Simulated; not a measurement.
Run report: Co, atomic calculation

A free Co atom in the configuration [Ar] 3d6 4s2 4f1 (high spin). Computed at this level: non-relativistic Kohn-Sham, PBEsol, spin-polarised, spherical densities, point nucleus (the in-house radial solver).

Input file:
```
Z 27
configuration [Ar] 3d6 4s2 4f1
relativity non-relativistic
functional pbe_sol,pbe_sol
spin polarised
nucleus point
```

Energies in input and log are in hartree, lengths in bohr.

Hardware: 1 CPU thread, shared host.

Log:
```
1s      1   1.0000        -276.43690191
2s      1   1.0000         -32.98323934
2p      1   3.0000         -28.70827057
3s      1   1.0000          -4.23783968
3p      1   3.0000          -2.95734039
3d      1   5.0000          -0.85058203
4s      1   1.0000          -0.47745240
4f      1   1.0000          -0.01712208
1s      2   1.0000        -276.43658055
2s      2   1.0000         -32.89578122
2p      2   3.0000         -28.64298938
3s      2   1.0000          -4.06545607
3p      2   3.0000          -2.78768445
3d      2   1.0000          -0.69246092
4s      2   1.0000          -0.44565979
4f      2   0.0000          -0.00027221
Etot -1380.7946089048858
Ekin 1379.6505962073563
Encl -3279.4958351848845
Eh 576.3214161087461
Exc -57.270786036103516
err 3.1941460610679998e-09
it 27
```

Orbitals:

```csv
orbital,occupation,energy (eV),⟨r⟩ (bohr),outer maximum (bohr)
1s up,1,−7522.2,0.05695,0.0375
1s down,1,−7522.2,0.05695,0.0375
2s up,1,−897.520,0.2591,0.216
2s down,1,−895.140,0.2587,0.216
2p up,3,−781.192,0.2266,0.173
2p down,3,−779.415,0.2261,0.173
3s up,1,−115.317,0.7773,0.675
3s down,1,−110.627,0.7807,0.676
3p up,3,−80.473,0.8092,0.678
3p down,3,−75.857,0.8151,0.680
3d up,5,−23.146,0.9537,0.651
3d down,1,−18.843,0.9999,0.660
4s up,1,−12.992,2.467,2.10
4s down,1,−12.127,2.562,2.19
4f up,1,−0.466,16.86,16.3
```

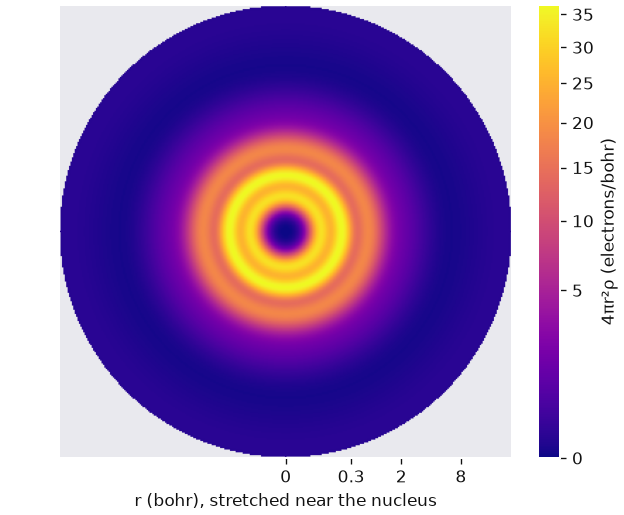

Figure 1. The radial density 4πr²ρ as a disc about the nucleus, with the radius drawn as r to the power 0.3. There are 4 maxima, at r = 0.0400, 0.180, 0.653 and 16.3 bohr, parted by minima at 0.0862, 0.420 and 6.75 bohr, inside which lie 2.1, 10.7 and 26.0 electrons. The outermost maximum is faint.

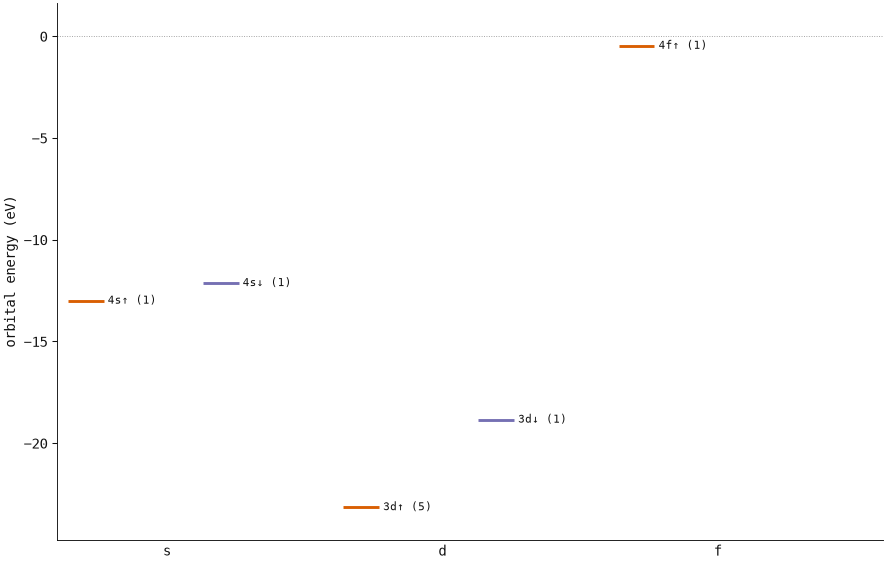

Figure 2. The outer levels are drawn by angular momentum (occupations in brackets, up spins at the left of each column and down spins at the right). The highest occupied level is 4f up at −0.466 eV. The highest 3 occupied levels, from the top down, are 4f up (−0.466 eV), 4s down (−12.1 eV), 4s up (−13.0 eV). The largest exchange splitting (down less up) among the shells drawn in both spins is that of 3d, 4.30 eV. The open 3d shell lies under a filled one.

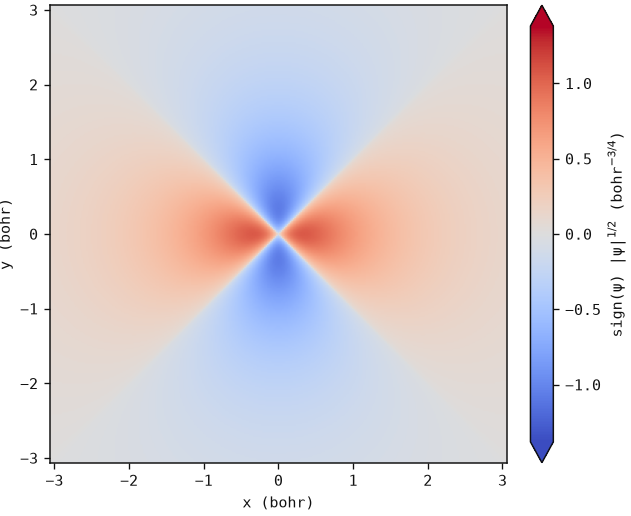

Figure 3. The 3d(x²−y²) orbital of up spin. The radial function comes from the spherical calculation and is multiplied by a real spherical harmonic; the overall sign is chosen so that the largest lobe of P(r) is positive. In the xy plane through the nucleus, the colour gives the signed square root of ψ. It has two nodal planes at 45° to x and y and no radial node. The maximum of P² lies at 0.651 bohr, ⟨r⟩ = 0.954 bohr, 90 % of the charge lies within 1.62 bohr, and the eigenvalue is −23.1 eV, with 5 electrons in the shell for this spin.

Results in brief:

| quantity | value |
| --- | --- |
| outcome | converged |
| total energy | −1380.7946 hartree |
| kinetic energy | 1379.6506 hartree |
| electron–nucleus energy | −3279.4958 hartree |
| Hartree energy | 576.321416 hartree |
| exchange–correlation energy | −57.270786 hartree |
| radius at density 0.001 e/bohr³ | 4.01 bohr |
| SCF iterations | 27 |

Run time: the run behind this needed 0.18 s (wall time) on one thread (processor not recorded).
